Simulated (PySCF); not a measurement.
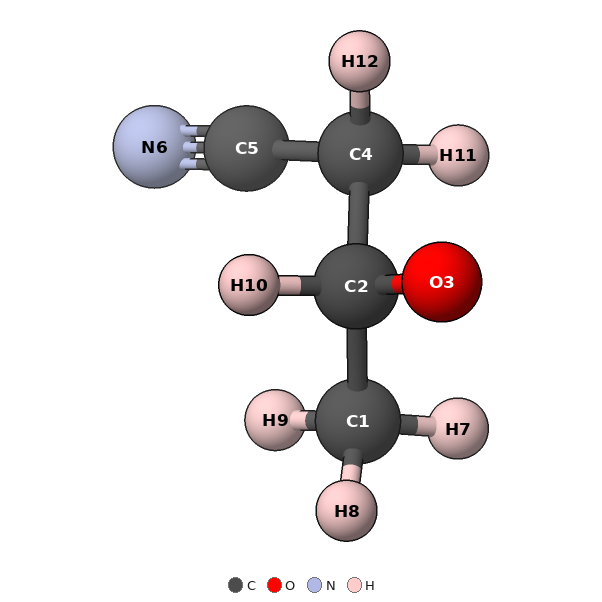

Charge 0, doublet. The geometry was computed by an optimisation with GFN2-xTB. No frequency run is at hand to confirm it as a minimum. Level of theory: UKS B3LYP, pcH-1 on C H N O, non-relativistic (PySCF 2.14.0). The run warned: orbitally degenerate or nearly so: second-order g, spin-orbit hyperfine and D do not apply. Fermi-contact and spin-dipolar terms alone, no spin-orbit part.

**Which nucleus has the largest dipolar (anisotropic) hyperfine coupling?**

17O at O3: principal values −251.3, 124.9, 126.4 MHz.

List the isotropic and dipolar parts for the nuclei with the largest dipolar parts, one of each equivalent set.

| atom | isotope | a_iso (MHz) | dipolar part (MHz) |
| --- | --- | --- | --- |
| O3 | 17O | −48.2 | −251.3, 124.9, 126.4 |
| C1 | 13C | 41.3 | −6.7, −6.1, 12.8 |
| H10 | 1H | 360.6 | −9.2, −3.2, 12.4 |
| H8 | 1H | −3.6 | −4.8, −3.1, 7.9 |
| C2 | 13C | −45.1 | −7.8, 3.3, 4.5 |
| H12 | 1H | −0.2 | −3.7, −3.3, 7.0 |
| H7 | 1H | 5.7 | −5.2, −1.5, 6.7 |
| H9 | 1H | 0.0 | −4.4, −1.8, 6.2 |

Timing: the PySCF run behind this (12 atoms in its input) took 36 s on one thread of Arm Neoverse V2, with a peak memory of 0.75 GiB. The host was shared with other jobs, which can slow a run.
